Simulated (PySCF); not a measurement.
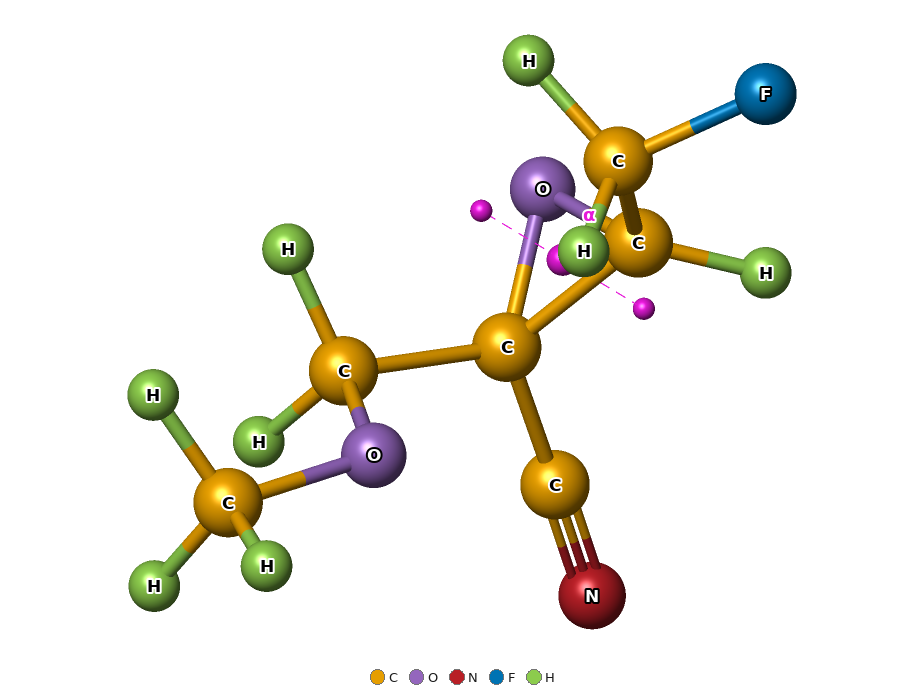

The small points mark where nucleus-independent chemical shifts (NICS) were computed: at the centre of each lettered ring and 1 Å above and below it. The computed structure is the end point of a GFN2-xTB optimisation. No frequency run is at hand to confirm it as a minimum. Properties computed with GIAO PBE0/pcSseg-1 NMR shielding, non-relativistic, gas phase (PySCF 2.14.0).

Give NICS(0), NICS(1) and the out-of-plane component NICS(1)zz for each ring (means of the two sides).

```json
{"ring": "α", "members": "C2O", "NICS(0)": "−47.4", "NICS(1)": "−6.6", "NICS(1)zz": "−20.5"}
```

Values in ppm.

Run time: the PBE0/pcSseg-1 NMR shielding run behind this (18 atoms in its input) took 36 s (wall time) on one thread of Arm Neoverse V2, with a peak memory of 0.94 GiB. The host was shared with other jobs, which can slow a run.
